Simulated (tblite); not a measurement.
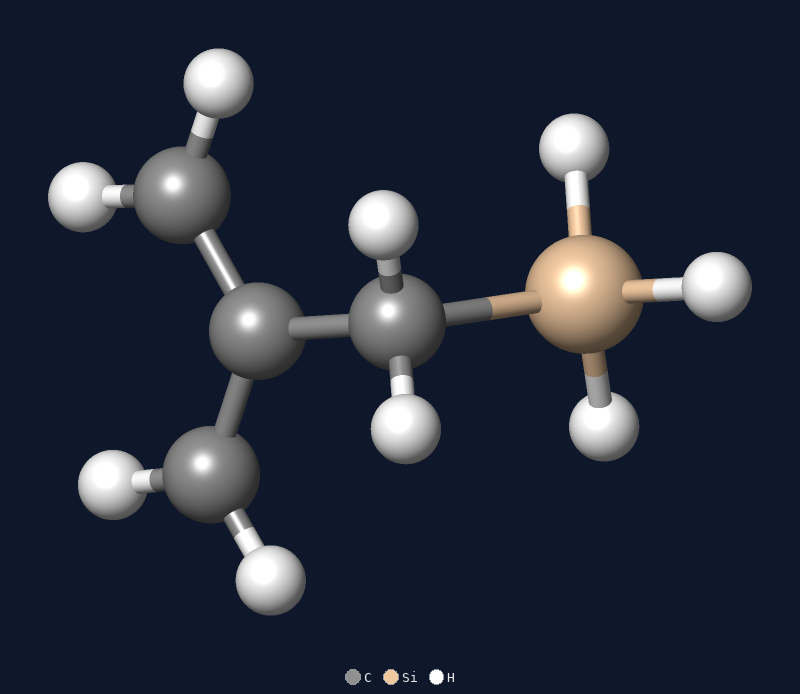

The picture comes from a calculation with tblite.

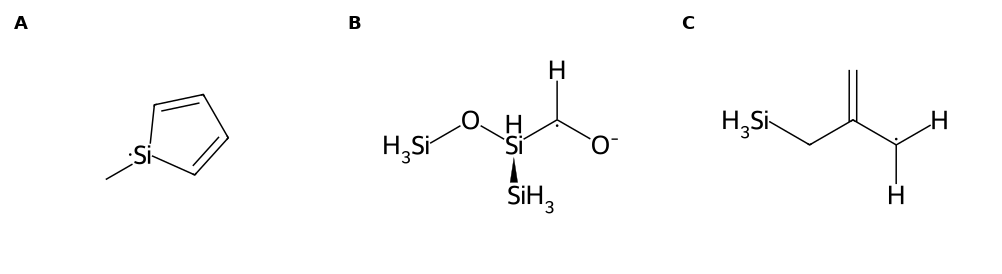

**Which structural formula matches the 3D model?**

C, `[CH2]C(=C)C[SiH3]`.

Cost: 3 timed runs behind this (inputs of 13 to 14 atoms) took 0.36 to 0.39 s of wall time each, on one thread of various AMD EPYC and Intel Xeon processors. The hosts were shared with other jobs, which can slow a run.
